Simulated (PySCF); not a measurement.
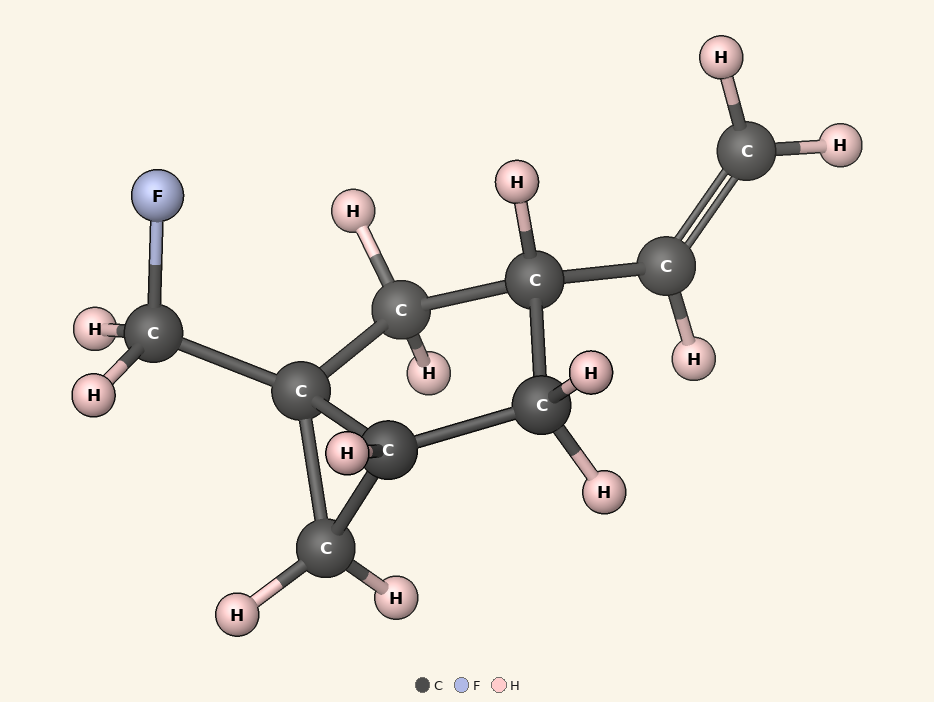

The geometry was computed by an optimisation with GFN2-xTB. No frequency run is at hand to confirm it as a minimum. Method: PBE0/pcSseg-1, gas phase (PySCF 2.14.0).

Q: What is the HOMO energy (Kohn–Sham orbital)?

A: −7.39 eV.

Q: Estimate the LUMO energy (Kohn–Sham orbital).

A: 0.47 eV.

Q: Estimate the dipole moment.

A: 1.66 D.

Cost: the PBE0/pcSseg-1 NMR shielding run behind this (23 atoms in its input) took 51 s on one thread (processor not recorded).
